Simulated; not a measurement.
# Layer-resolved density of states of B/Ag(111)

The density of states of B/Ag(111), projected onto the atoms of each layer (RPBE, 6 × 6 k-points in the plane). Symbols along the top name the layers, the dashed line is the Fermi level. The brightest or darkest 1 % of values share one colour.

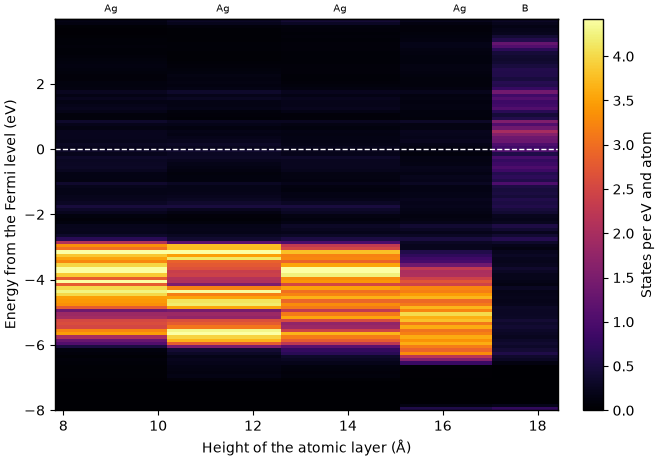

Within 1 eV of the Fermi level the B layer at 17.7 Å has the most states, 1.02 per eV and atom, and the Ag layers at 13.8 and 16.4 Å the fewest, 0.18. There is one B atom to 14.5 Å² of surface. B sits on the upper face alone, in fcc hollows; whether it would rather sit elsewhere isn't told here. The lower face is bare.

Values given without a source come from calculations.

Cost of the run (relaxation of atoms and DOS, RPBE, Ag8B, 18 atoms, k-mesh 6×6×1, cutoff 420 eV): 5.2 min of wall time on 4 threads of Arm Neoverse V1, shared host.
